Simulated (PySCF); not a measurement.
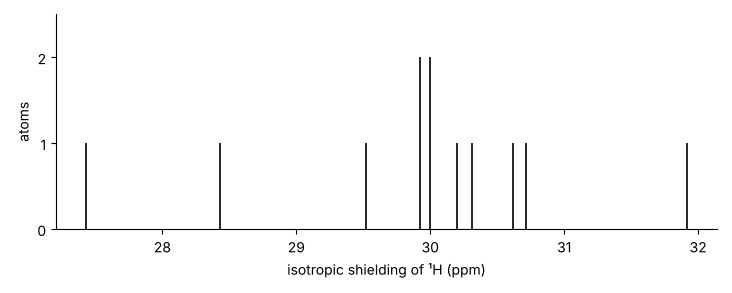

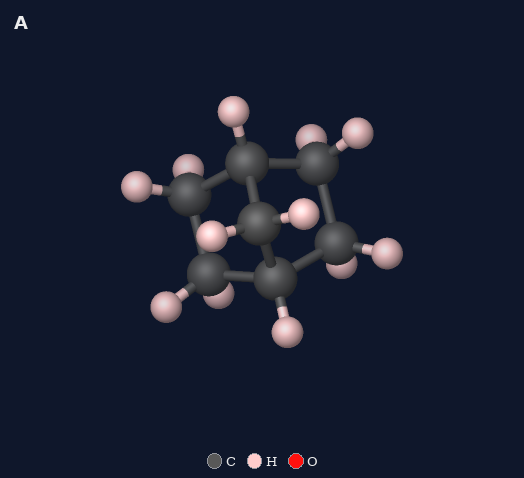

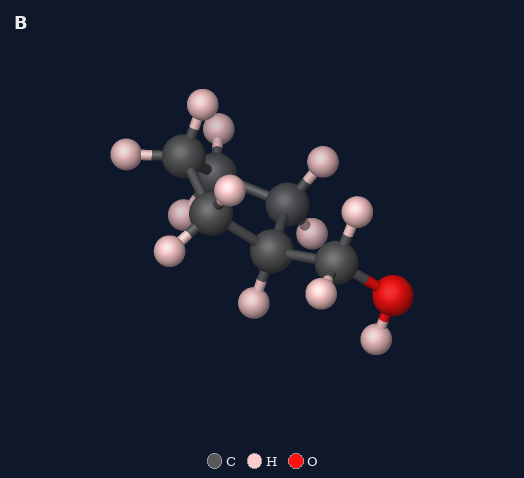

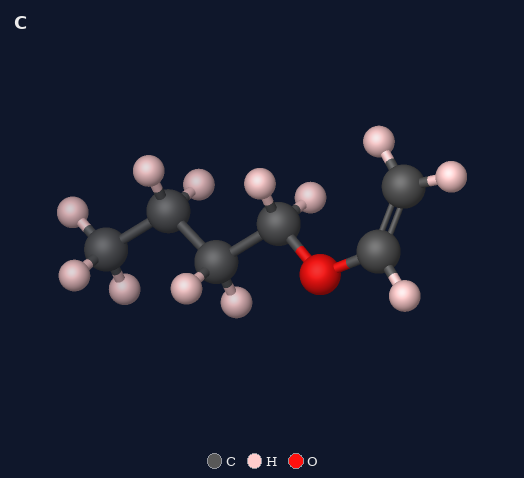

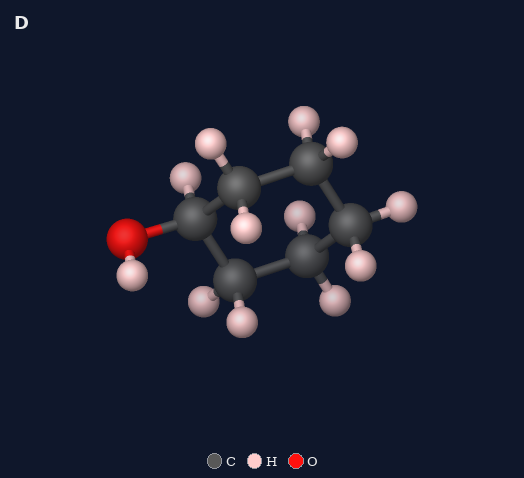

The sticks are computed shieldings of one of the molecules, for one fixed geometry (GFN2-xTB) with near-equal lines merged to their mean. Low shielding means a high chemical shift. Method: GIAO PBE0/pcSseg-1 NMR shielding, non-relativistic, gas phase (PySCF 2.14.0).

> Match the spectrum to a structure.

B, `OCC1CCCC1`. Its 12 H atoms give lines at 27.43, 28.43, 29.52, 29.92 (2 atoms), 30.00 (2 atoms), 30.20, 30.31, 30.61, 30.71, 31.92 ppm.

Cost: 4 timed runs behind this (PBE0/pcSseg-1 NMR shielding; inputs of 19 atoms) needed 17 to 32 s of wall time each, on one thread (processor not recorded).
